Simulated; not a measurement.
# Work function of Pd(533)

A slab of Pd(533) between vacuum on both sides (PBE, 22 × 8 k-points in the plane). The curve is the electrostatic potential energy of an electron, averaged over planes parallel to the surface; zero is the Fermi level.

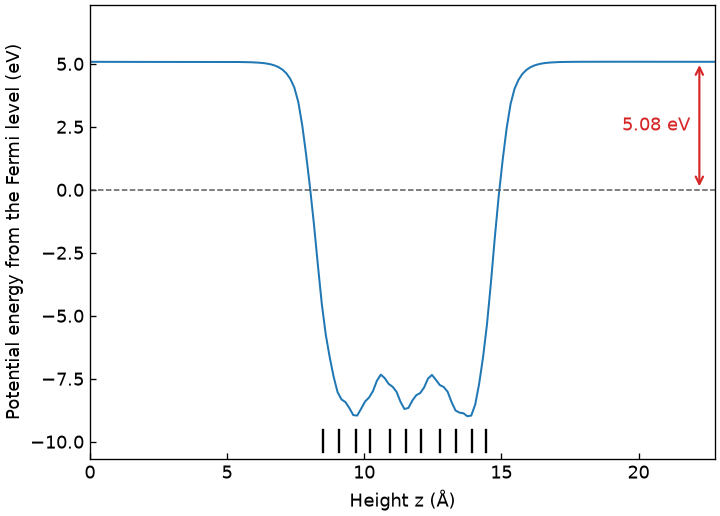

Away from the slab the potential is flat, and its height above the Fermi level is the work function: 5.08 eV on the upper face and 5.07 eV on the lower one. The ticks at the foot mark the 11 atomic layers, 5.9 Å from the first to the last. Near the lower face the layers keep the bulk's spacing, near the upper one they are relaxed. Near the atoms the curve depends on how their cores are smoothed; only its flat parts count here.

Values given without a source come from calculations.

Run time: 5.8 min on 4 threads of Arm Neoverse V1, shared host (SCF and DOS, PBE, Pd, 11 atoms, k-mesh 22×8×1, cutoff 420 eV).
